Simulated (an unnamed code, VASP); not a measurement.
# Cross-check of CuPd2F between VASP and the unnamed code

Aim: how closely do two programs agree when they are given the same cell, functional and k mesh? The cell is generated by rule, not measured, and may not be a known phase. The cell comes out of the VASP series on this material, whose earlier steps may have relaxed, scaled or displaced it; both programs get it as it stands.

Method: plane waves, with VASP 6.6.1 beside it; band structure at PBE, single point at PBE and band structure at PBE, spin-orbit coupling, in the unnamed code.

## Step 1: The starting structure

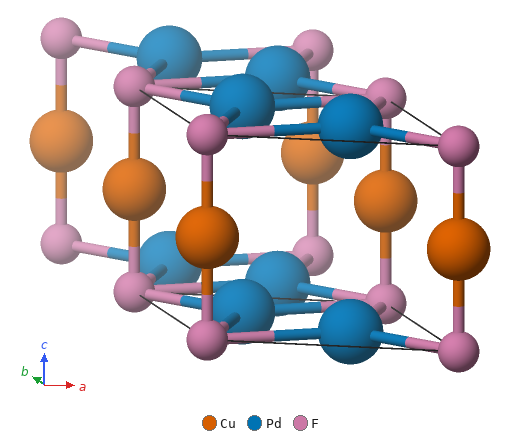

The cell as given, slightly off an axis (copper orange, palladium blue, fluorine pink). 1×2×1 cells are drawn. Some periodic images of atoms are drawn too.

## Step 2: VASP: band structure, PBE

The same path points are solved in both programs, so levels can be compared one by one.

Lines of VASP's logs that name or quote its potential files are left out.

Input file INCAR:

```
SYSTEM = CuPd2F
PREC = Accurate
ENCUT = 520
EDIFF = 1E-06
NELM = 100
ISMEAR = 0
SIGMA = 0.05
LREAL = .FALSE.
ALGO = Normal
GGA = PE
LORBIT = 11
LWAVE = .FALSE.
LCHARG = .FALSE.
KPAR = 2
```

Input file POSCAR:

```
CuPd2F
1.0
    4.5847834003      0.0000000000      0.0000000000
   -2.2923917002      3.9705388978      0.0000000000
    0.0000000000      0.0000000000      3.7092636661
Cu Pd F
1 2 1
Direct
    0.0000000000      0.0000000000      0.5000000000
    0.3333333300      0.6666666700      0.0000000000
    0.6666666700      0.3333333300      0.0000000000
    0.0000000000      0.0000000000      0.0000000000
```

Input file KPOINTS:

```
Automatic mesh
0
Gamma
6 6 6
0 0 0
```

Input file KPOINTS_OPT:

```
Line mode
16
Line-mode
Reciprocal
  0.00000000   0.00000000   0.00000000 GAMMA
  0.50000000   0.00000000   0.00000000 M

  0.50000000   0.00000000   0.00000000 M
  0.33333333   0.33333333   0.00000000 K

  0.33333333   0.33333333   0.00000000 K
  0.00000000   0.00000000   0.00000000 GAMMA

  0.00000000   0.00000000   0.00000000 GAMMA
  0.00000000   0.00000000   0.50000000 A

  0.00000000   0.00000000   0.50000000 A
  0.50000000   0.00000000   0.50000000 L

  0.50000000   0.00000000   0.50000000 L
  0.33333333   0.33333333   0.50000000 H

  0.33333333   0.33333333   0.50000000 H
  0.00000000   0.00000000   0.50000000 A

  0.50000000   0.00000000   0.50000000 L
  0.50000000   0.00000000   0.00000000 M

  0.33333333   0.33333333   0.00000000 K
  0.33333333   0.33333333   0.50000000 H
```

Potentials, in the order of the species: Cu, Pd and F (PBE family, release 64).

Run with:

```bash
$ mpirun -np 2 vasp_std
```

Numbers of over 12 decimals in the logs are rounded to 6 here.

The program printed:

```text
[banner, memory and clock lines left out]
running    2 mpi-ranks, on    1 nodes
 distrk:  each k-point on    1 cores,    2 groups
 distr:  one band on    1 cores,    1 groups

 POSCAR found type information on POSCAR CuPdF
 POSCAR found :  3 types and       4 ions
 LDA part: xc-table for (Slater+PW92), standard interpolation
 POSCAR, INCAR and KPOINTS ok, starting setup
 FFT: planning ... GRIDC
 FFT: planning ... GRID_SOFT
 FFT: planning ... GRID
 WAVECAR not read
 entering main loop
       N       E                     dE             d eps       ncg     rms          rms(c)
DAV:   1     0.304606708471E+03    0.30461E+03   -0.18295E+04  1304   0.193E+03
DAV:   2     0.100556747328E+02   -0.29455E+03   -0.28186E+03  1444   0.406E+02
DAV:   3    -0.168788614456E+02   -0.26935E+02   -0.25793E+02  1702   0.118E+02
DAV:   4    -0.176020683080E+02   -0.72321E+00   -0.72161E+00  1427   0.200E+01
DAV:   5    -0.176287018161E+02   -0.26634E-01   -0.26631E-01  1774   0.375E+00    0.178E+01
DAV:   6    -0.265358937418E+02   -0.89072E+01   -0.97049E+01  1484   0.233E+02    0.179E+01
DAV:   7    -0.166951271102E+02    0.98408E+01   -0.19612E+01  1722   0.866E+01    0.864E+00
DAV:   8    -0.152512551721E+02    0.14439E+01   -0.36799E+00  1662   0.546E+01    0.430E+00
DAV:   9    -0.154052370620E+02   -0.15398E+00   -0.29321E+00  1719   0.660E+01    0.803E+00
DAV:  10    -0.150514442017E+02    0.35379E+00   -0.32917E+00  1845   0.352E+01    0.983E-01
DAV:  11    -0.150666237761E+02   -0.15180E-01   -0.18912E-01  1877   0.136E+01    0.206E+00
DAV:  12    -0.150155984382E+02    0.51025E-01   -0.95761E-02  1770   0.132E+01    0.256E-01
DAV:  13    -0.150142665625E+02    0.13319E-02   -0.65857E-03  1867   0.957E-01    0.238E-01
DAV:  14    -0.150135034712E+02    0.76309E-03   -0.19639E-03  1915   0.164E+00    0.337E-02
DAV:  15    -0.150135131506E+02   -0.96794E-05   -0.31295E-04  1924   0.254E-01    0.306E-02
DAV:  16    -0.150135049323E+02    0.82183E-05   -0.50548E-05  1701   0.245E-01    0.753E-03
DAV:  17    -0.150135044896E+02    0.44274E-06   -0.49984E-06  1158   0.769E-02
   1 F= -.15013504E+02 E0= -.15009768E+02  d E =-.747255E-02
 Start KPOINTS_OPT (optional k-point list driver)
k-point batch [1-28\144]
       N       E                     dE             ncg
DAV:   1     0.996011330274E+04   -0.87768E+04     1288
DAV:   2     0.157111730208E+04   -0.83890E+04     1498
DAV:   3     0.995307599005E+03   -0.57581E+03     1451
DAV:   4     0.979752732479E+03   -0.15555E+02     1395
DAV:   5     0.979224918436E+03   -0.52781E+00     1715
DAV:   6     0.979206652938E+03   -0.18265E-01     1538
DAV:   7     0.979206413481E+03   -0.23946E-03     1766
DAV:   8     0.979206411516E+03   -0.19654E-05      864
DAV:   9     0.979206411093E+03   -0.42271E-06      679
[...]
k-point batch [141-144\144]
       N       E                     dE             ncg
DAV:   1     0.282005634392E+05   -0.39756E+04      184
DAV:   2     0.270310083531E+05   -0.11696E+04      219
DAV:   3     0.269530416728E+05   -0.77967E+02      221
DAV:   4     0.269494228760E+05   -0.36188E+01      242
DAV:   5     0.269493350199E+05   -0.87856E-01      230
DAV:   6     0.269493308801E+05   -0.41397E-02      244
DAV:   7     0.269493308398E+05   -0.40278E-04      251
DAV:   8     0.269493308393E+05   -0.49760E-06      164
```

From OUTCAR (step 2):

```text
ion  position               nearest neighbor table
   1  0.000  0.000  0.500-   4 1.85   4 1.85
   2  0.333  0.667  0.000-   3 2.65   4 2.65   3 2.65   4 2.65   4 2.65   3 2.65
   3  0.667  0.333  0.000-   2 2.65   4 2.65   2 2.65   4 2.65   4 2.65   2 2.65
   4  0.000  0.000  0.000-   1 1.85   1 1.85   3 2.65   2 2.65   3 2.65   2 2.65   3 2.65   2 2.65

  LATTYP: Found a hexagonal cell.
 ALAT       =     4.5847834003
 C/A-ratio  =     0.8090379288

 Subroutine GETGRP returns: Found 24 space group operations
 (whereof 24 operations were pure point group operations)

The static configuration has the point symmetry D_6h.

 Found     28 irreducible k-points:

   k-points           NKPTS =     28   k-points in BZ     NKDIM =     28   number of bands    NBANDS=     23

   dimension x,y,z NGX =    36 NGY =   36 NGZ =   28
   dimension x,y,z NGXF=    72 NGYF=   72 NGZF=   56

   ENCUT  =  520.0 eV  38.22 Ry    6.18 a.u.   8.52  8.52  6.90*2*pi/ulx,y,z

   NELECT =      38.0000    total number of electrons

 k-points in reciprocal lattice and weights: Automatic mesh
   0.00000000  0.00000000  0.00000000       0.005
   0.16666667  0.00000000  0.00000000       0.028
   0.33333333  0.00000000  0.00000000       0.028
   0.50000000  0.00000000  0.00000000       0.014
   0.16666667  0.16666667  0.00000000       0.028
   0.33333333  0.16666667  0.00000000       0.056
   0.33333333  0.33333333  0.00000000       0.009
   0.00000000  0.00000000  0.16666667       0.009
   0.16666667  0.00000000  0.16666667       0.056
[...]
0.33333333  0.16666667  0.50000000       0.056
   0.33333333  0.33333333  0.50000000       0.009

 average (electrostatic) potential at core
       1 -65.8832       2 -74.7745       3 -74.7745       4 -76.6158

 E-fermi :   4.5727

 k-point     1 :       0.0000    0.0000    0.0000
  band No.  band energies     occupation
    ...
     16       3.7628      2.00000
     17       3.8143      2.00000
     18       3.8143      2.00000
     19       4.2765      2.00000
     20       4.2765      2.00000
     21      10.8848      0.00000
     22      10.8848      0.00000
     23      11.0549      0.00000

 k-point     2 :       0.1667    0.0000    0.0000
  band No.  band energies     occupation
    ...
     16       3.7521      2.00000
     17       3.7627      2.00000
     18       3.9629      2.00000
     19       4.1411      2.00000
     20       4.2915      2.00000
     21       8.8838      0.00000
     22       9.8950      0.00000
     23      10.6400      0.00000

 k-point     3 :       0.3333    0.0000    0.0000
  band No.  band energies     occupation
    ...
     16       3.7087      2.00000
     17       3.9376      2.00000
     18       4.0406      2.00000
     19       4.2052      2.00000
     20       4.3236      2.00000
     21       6.8529      0.00000
     22       8.9536      0.00000
     23      10.2329      0.00000

  Total        0.1030628      0.1030628     -0.0411660     -0.0000000     -0.0000000      0.0000000
  in kB        2.4454374      2.4454374     -0.9767723     -0.0000000     -0.0000000      0.0000000
  external PRESSURE =       1.3047008 kB  Pullay stress =       0.0000000 kB

  energy-cutoff  :      520.00
  volume of cell :       67.52
      direct lattice vectors                 reciprocal lattice vectors
     4.584783400  0.000000000  0.000000000     0.218112812  0.125927491  0.000000000
    -2.292391700  3.970538898  0.000000000     0.000000000  0.251854981  0.000000000
     0.000000000  0.000000000  3.709263666     0.000000000  0.000000000  0.269595286

 POSITION                                       TOTAL-FORCE (eV/Angst)
 -----------------------------------------------------------------------------------
      0.00000      0.00000      1.85463        -0.000000      0.000000      0.000000
     -0.00000      2.64703      0.00000        -0.000000      0.000000     -0.000000
      2.29239      1.32351      0.00000         0.000000     -0.000000      0.000000
      0.00000      0.00000      0.00000        -0.000000      0.000000      0.000000
 -----------------------------------------------------------------------------------
    total drift:                                0.000000      0.000000     -0.000000

  FREE ENERGIE OF THE ION-ELECTRON SYSTEM (eV)
  ---------------------------------------------------
  free  energy   TOTEN  =       -15.0135044896 eV

  energy  without entropy=      -15.0060319346  energy(sigma->0) =      -15.00976821

 total charge
# of ion       s       p       d       tot
------------------------------------------
    1        0.327   0.232   9.258   9.817
    2        0.351   0.200   8.614   9.165
    3        0.351   0.200   8.614   9.165
    4        1.753   4.323   0.000   6.076
--------------------------------------------------
tot          2.781   4.955  26.487  34.223

[... 3 further parts left out ...]
```

The run ends at a pressure of 0.13 GPa.

## Step 3: unnamed code: band structure, PBE

The unnamed code runs on its default PAW (the set named soft_2) files.

The same cell, functional, mesh and smearing now go to the unnamed code, which takes its cutoff from its data sets.

Input file input.yaml:

```yaml
crystal:
  lattice:
    - [4.5847834003, 0.0, 0.0]
    - [-2.2923917002, 3.9705388978, 0.0]
    - [0.0, 0.0, 3.7092636661]
  atoms:
    - { symbol: Cu, position: [0.0, 0.0, 0.5] }
    - { symbol: Pd, position: [0.33333333, 0.66666667, 0.0] }
    - { symbol: Pd, position: [0.66666667, 0.33333333, 0.0] }
    - { symbol: F, position: [0.0, 0.0, 0.0] }
hamiltonian:
  xc: pbe
  pseudopotentials: { kind: paw }
kpoints:
  mp_grid: { grid: [6, 6, 6] }
  band_path:
    path:
      - [0.0, 0.0, 0.0]
      - [0.13333, 0.0, 0.0]
      - [0.3, 0.0, 0.0]
      - [0.46667, 0.0, 0.0]
      - [0.46667, 0.06667, 0.0]
      - [0.41111, 0.17778, 0.0]
      - [0.35556, 0.28889, 0.0]
      - [0.28889, 0.28889, 0.0]
      - [0.17778, 0.17778, 0.0]
      - [0.06667, 0.06667, 0.0]
      - [0.0, 0.0, 0.03333]
      - [0.0, 0.0, 0.2]
      - [0.0, 0.0, 0.36667]
      - [0.0, 0.0, 0.5]
      - [0.16667, 0.0, 0.5]
      - [0.3, 0.0, 0.5]
      - [0.46667, 0.0, 0.5]
      - [0.46667, 0.06667, 0.5]
      - [0.41111, 0.17778, 0.5]
      - [0.35556, 0.28889, 0.5]
      - [0.28889, 0.28889, 0.5]
      - [0.17778, 0.17778, 0.5]
      - [0.06667, 0.06667, 0.5]
      - [0.5, 0.0, 0.46667]
      - [0.5, 0.0, 0.3]
      - [0.5, 0.0, 0.13333]
      - [0.33333, 0.33333, 0.0]
      - [0.33333, 0.33333, 0.16667]
      - [0.33333, 0.33333, 0.33333]
      - [0.33333, 0.33333, 0.5]
    npoints: 1
scf:
  occupations: { method: gaussian, width: 0.05 }
  n_extra_bands: 8
output:
  forces: true
  stress: true
  eigenvalues: true
  write_density: true
  write_potential: true
  elf: true
  volumetric_format: npy
```

Run with:

```bash
$ dft run input.yaml --threads 2 --pin off --max-ram 4608MiB --backend cpu --events-out ev --progress --plain --runs-dir out
```

The program printed:

```text
scf.n_extra_bands = 8 over 31 filled bands (N_el = 62.0): the run solves 39 bands
Engine: dft, aarch64-unknown-linux-gnu
Pseudopotentials: kind: paw
Pseudopotential: Cu, paw, valence charge 19, recommended cutoff 420 eV (normal), Cu.paw
Pseudopotential: Pd, paw, valence charge 18, recommended cutoff 420 eV (normal), Pd.paw
Pseudopotential: F, paw, valence charge 7, recommended cutoff 420 eV (normal), F.paw
Functional definition: PBE
  parameter kappa = 0.804
  parameter beta = 0.066725
  exchange = pbe_x(kappa = kappa, mu = beta*pi^2/3)
  correlation = pbe_c(beta = beta)
Crystal: 4 atoms, lattice volume = 67.524 Å³
Basis set: ecut = 420 eV, 1315 PW (Γ), exchange–correlation on 64×64×50 points (8 copies of the dense FFT grid, shifted against one another)
Bands: 39, of which v1, the nominal top of the filled ones, is band 31 counted from 1 (30 counted from 0)
Symmetry: 24 space group operations
Space group: P6/mmm (ITA 191), of the structure as read, at distance tolerance 4.1e-5 Å
k-points: 28 of 216
Non-local potential: Cu, projectors of the file, l = 0: 3, l = 1: 2, l = 2: 3, l = 3: 1
Non-local potential: Pd, projectors of the file, l = 0: 2, l = 1: 2, l = 2: 2, l = 3: 1
Non-local potential: F, projectors of the file, l = 0: 2, l = 1: 2, l = 2: 1
PAW form: soft (Blöchl's): semilocal exchange-correlation on the pseudo side does not see the compensation charge
PAW one-centre angular grid: Cu, 590 points (default); XC on 64 Gauss nodes
PAW one-centre angular grid: Pd, 590 points (default); XC on 64 Gauss nodes
PAW one-centre angular grid: F, 110 points (default); XC on 64 Gauss nodes
Initial density: superposition of atomic densities (neutral atoms: chi_scale 0, normalization atom), corrected by the library's trained network
Initial wavefunctions: pseudopotential atomic-orbital guess
Functional: x = pbe(κ = 0.804, μ = 0.219515), c = pbe(β = 0.066725)
SCF iter   1: F=—  HF=-21375.498592 eV  |F-HF|=—  |Δ(HF+E_count)|=         —  Δρ=1.48e-2  dr2=5.20e-2  ethr=1.77e-3  ⟨swp⟩=5.7  Hψ=4158  notcnv=0  defer=6
preconditioner: auto → LDOS  [metal: Δε(μ)=0.043 eV  Ē_g=9.886 eV  σ=0.050 eV  W_gap=0.42  n_scr=20 (ndim 8)  ℏωp=27.9 eV  f_vac=0.017  D(μ)=3.95/eV (n_scr^D=44)  β→1.0]
SCF iter   2: F=—  HF=-21375.496010 eV  |F-HF|=—  |Δ(HF+E_count)|=   2.58e-3  Δρ=1.43e-2  dr2=6.95e-2  ethr=8.39e-5  ⟨swp⟩=2.1  Hψ=2305  notcnv=0  defer=50
preconditioner: auto → Kerker (q_TF=auto, 2.690 Å⁻¹)  [metal: Δε(μ)=0.029 eV  Ē_g=9.931 eV  σ=0.050 eV  W_gap=0.31  n_scr=20 (ndim 8)  ℏωp=27.9 eV  f_vac=0.004  D(μ)=7.19/eV (n_scr^D=94)  β→0.5]
SCF iter   3: F=—  HF=-21375.484250 eV  |F-HF|=—  |Δ(HF+E_count)|=   1.18e-2  Δρ=4.36e-3  dr2=8.17e-3  ethr=8.39e-5  ⟨swp⟩=2.2  Hψ=1782  notcnv=0  defer=50
SCF iter   4: F=—  HF=-21375.483451 eV  |F-HF|=—  |Δ(HF+E_count)|=   7.98e-4  Δρ=1.54e-3  dr2=8.23e-4  ethr=1.32e-5  ⟨swp⟩=1.0  Hψ=1063  notcnv=0  defer=50
SCF iter   5: F=—  HF=-21375.483545 eV  |F-HF|=—  |Δ(HF+E_count)|=   9.42e-5  Δρ=5.29e-4  dr2=1.42e-4  ethr=1.33e-6  ⟨swp⟩=1.6  Hψ=1398  notcnv=0  defer=50
SCF iter   6: F=—  HF=-21375.483579 eV  |F-HF|=—  |Δ(HF+E_count)|=   3.37e-5  Δρ=1.57e-4  dr2=1.26e-5  ethr=2.29e-7  ⟨swp⟩=2.1  Hψ=1508  notcnv=0  defer=50
SCF iter   7: F=—  HF=-21375.483878 eV  |F-HF|=—  |Δ(HF+E_count)|=   2.98e-4  Δρ=5.44e-5  dr2=1.79e-6  ethr=2.03e-8  ⟨swp⟩=2.0  Hψ=1786  notcnv=0  defer=50
SCF iter   8: F=—  HF=-21375.483878 eV  |F-HF|=—  |Δ(HF+E_count)|=   2.93e-8  Δρ=2.68e-5  dr2=5.67e-7  ethr=2.88e-9  ⟨swp⟩=2.0  Hψ=1647  notcnv=0  defer=50
SCF iter   9: F=-21375.483877 eV  HF=-21375.483877 eV  |F-HF|=1.33e-8  |Δ(HF+E_count)|=   8.73e-8  Δρ=6.08e-6  dr2=2.64e-8  ethr=1.61e-10  ⟨swp⟩=10.1  Hψ=7041  notcnv=0
SCF 1 converged in 9 iterations: F = -21375.483877 eV  dr2 = 2.64e-8
  greatest PAW one-centre occupation: 1.000 electrons in one spin orbital (limit 2), on the Cu atom at site 0 (counted from 0), in its partial waves of l = 0
NSCF: frozen V_eff on 30 k-points
SCF converged after 9 iterations
Free energy (F): -21375.483877 eV
Harris-Foulkes:  -21375.483877 eV  (|F-HF|=1.33e-8)
Internal energy: -21375.477010 eV  (E = F + TS)
E sigma→0 (E₀):  -21375.480444 eV
Entropy (-TS):   -0.006867 eV (-1.717 meV/atom)
Fermi energy:    10.950763 eV
--- Per-component energies (eV) ---
  E_band       = -1015.833773
  E_kinetic    = 1533.185019
  E_local      = -10369.741047  (includes V_loc(G=0)·N_el)
  E_nonlocal   = 914.057740
  E_hartree    = 4367.839630
  E_xc         = -499.838898
  E_vxc        = -631.639825  (∫ρ·V_xc dr)
  E_paw        = -9375.878431  (= ΣΔE_a)
  E_vpaw       = -1197.370108  (= ΣTr[D̂ρ^β])
  E_aug_tail   = 0.002645  (compensation charges beyond the density's cutoff)
  E_ewald      = -7945.103668
  E_smearing   = -0.006867  (= −TS)
  E_closure    = 0.000000  (closes the sum)
  Σ components = -21375.483877   (vs F -21375.483877, Δ=0.00e0)
--- Forces (eV/Å), atoms counted from 1 ---
  atom   1  Cu     0.00000000     0.00000000     0.00000000
  atom   2  Pd     0.00000000     0.00000000    -0.00000000
  atom   3  Pd    -0.00000000    -0.00000000     0.00000000
  atom   4  F      0.00000000    -0.00000000     0.00000000
  max |Σ_I F_I| component: 4.63e-18 eV/Å
--- Stress (GPa, compression-positive) ---
        0.539771       0.000000       0.000000
        0.000000       0.539771      -0.000000
        0.000000      -0.000000      -0.829064
  P = ⅓ Tr σ = 0.0835 GPa (0.835 kbar)
--- Band table (eV; the first three rows and the last of 28) ---
  k-point 0: bands = [... 27 lower, 10.1288, 10.1899, 10.1899, 10.6402, 10.6402, 17.2683, 17.2683, 17.4067, ... 4 higher]
  k-point 1: bands = [... 27 lower, 10.2038, 10.2364, 10.3112, 10.5562, 10.5562, 15.9516, 17.6065, 17.6065, ... 4 higher]
  k-point 2: bands = [... 27 lower, 10.2334, 10.3444, 10.3444, 10.7087, 10.9845, 13.9392, 18.3450, 18.3450, ... 4 higher]
  k-point 27: bands = [... 27 lower, 10.6836, 10.7565, 10.7565, 11.2967, 14.1926, 14.1926, 14.6113, 14.6113, ... 4 higher]
```

Wall time 7.2 s (2 threads of Arm Neoverse N1, shared host); peak memory 0.38 GiB.

Reading the cycles: dr2 is the Hartree energy of the density residual (eV), the measure of convergence; HF is the Harris–Foulkes estimate of the energy, which meets the free energy F at convergence.

## Step 4: Differences

Known differences besides the PAW data sets themselves: the data sets hold 62 valence electrons in the unnamed code (default PAW (the set named soft_2) files) and 38 in VASP; the cutoff is 420 eV in the unnamed code and 520 eV in VASP; VASP leaves aspherical gradient terms in its spheres out (LASPH is not set), the unnamed code keeps them. Total energies have different zeros and are not compared.

Both answers:

```tsv
quantity	unnamed code	VASP	difference
pressure (GPa)	0.08	0.13	-0.05
```

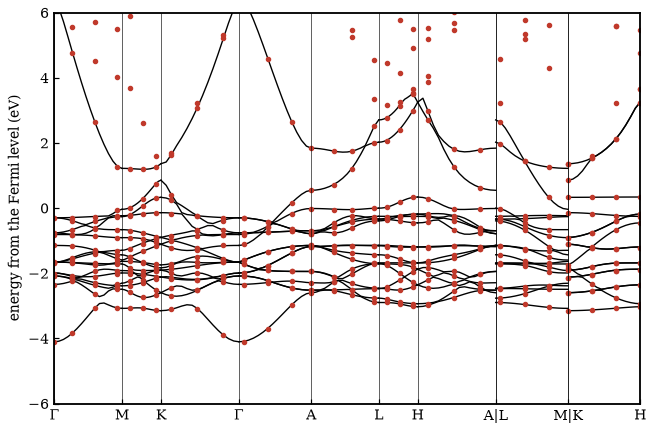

Bands from VASP (lines) and levels from the unnamed code (dots). Dots without a line are higher empty bands that the VASP plot leaves out.

Levels from 3 eV below to 2 eV above the Fermi level differ by 9 meV r.m.s. and 18 meV at most; each VASP level is matched to the nearest of the unnamed code, which flatters the figure a little. The unnamed code's pressure holds a Pulay correction of 0.23 GPa; VASP's holds none.

## Step 5: unnamed code: single point, PBE

With cell and atoms fixed, the geometry can't cause a difference; cores, projectors, grids and the points listed under the comparison can.

The cell comes out of the VASP series on this material, whose earlier steps may have relaxed, scaled or displaced it; both programs get it as it stands.

input.yaml, the sections that differ from step 3:

```yaml
kpoints:
  mp_grid: { grid: [8, 8, 9] }
scf:
  occupations: { method: tetrahedron }
output:
  forces: true
  stress: true
# crystal, hamiltonian: as in step 3
```

The program printed:

```text
Warning: output.forces, output.stress, relax.cell or npt_langevin: where a Kohn–Sham band that disperses or a degenerate level is filled in part under the method tetrahedron, the forces or the stress that this run publishes need not agree with its energy (scf.occupations.method in the input reference, under Limitations); prefer a smearing scheme for the forces or the stress
[...]
k-point 0: bands = [... 27 lower, 10.1390, 10.1987, 10.1987, 10.6518, 10.6518, 17.2723, 17.2723, 17.4082, ... 3 higher]
  k-point 1: bands = [... 27 lower, 10.2052, 10.2052, 10.2232, 10.6135, 10.6135, 16.6068, 17.4260, 17.4260, ... 3 higher]
  k-point 2: bands = [... 27 lower, 10.2221, 10.4462, 10.4995, 10.5073, 10.5073, 15.2660, 17.8537, 17.8537, ... 3 higher]
  k-point 49: bands = [... 27 lower, 10.6949, 10.7258, 10.7259, 11.2561, 13.4321, 14.0334, 14.7320, 15.1593, ... 3 higher]
[key lines of the parts left out:]
SCF converged after 11 iterations
Free energy (F): -21375.484452 eV
Fermi energy:    10.920278 eV
P = ⅓ Tr σ = 0.0383 GPa (0.383 kbar)
```

It took 8.2 s on 2 threads; peak memory 0.4 GiB.

The run ends at a pressure of 0.04 GPa.

(Part 1 of 2 ends here.)

[Lines on the potential files, build, host, timing and source positions are cut from VASP's logs without a mark.]

[Logs are printed without paths, hosts, clocks, repeated set-up lines and the standing remarks that a program may print on its own settings, such as how far it seeks lower states.]

[Hosts, paths, dates, database ids (printed as entryN), source tags and the programs' standing remarks are cut or masked in the printed files.]
